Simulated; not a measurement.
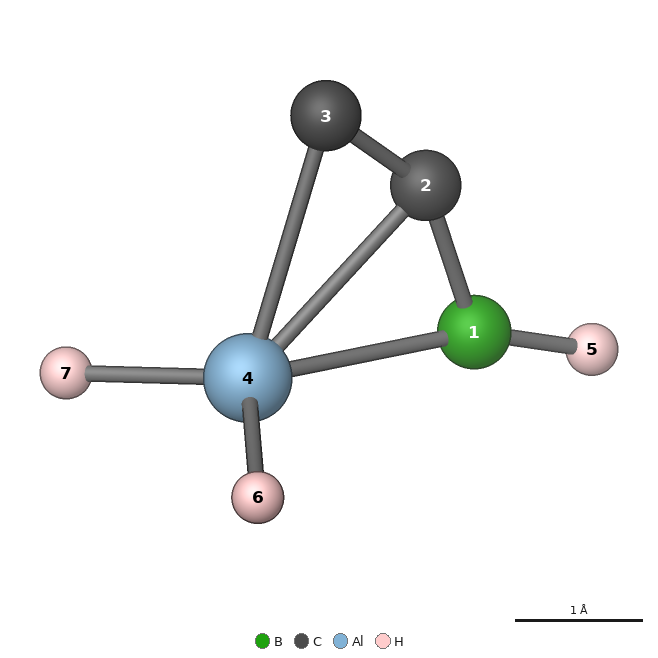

The view is orthographic, and the bar gives the scale. State: charge −1, singlet. Computed geometry: PBE0-D4/def2-TZVPD optimisation. No frequency run is at hand to confirm it as a minimum.

Reconstruct the coordinates (Å) as seen: x to the right, y up, z towards the viewer, origin at the mean of the atomic positions.

```xyz
7
C2H3AlB
B    1.05  -0.11  -0.82
C    0.66   1.05   0.01
C   -0.12   1.60   0.85
Al  -0.74  -0.47   0.32
H    1.97  -0.24  -1.57
H   -0.66  -1.41   1.63
H   -2.17  -0.43  -0.43
```

Cost: a run of the PBE0-D4/def2-TZVPD calculation behind this (7 atoms in its input) took 24 s (wall time) on 2 threads of Arm Neoverse V2. The host was shared with other jobs. The program was a development build.
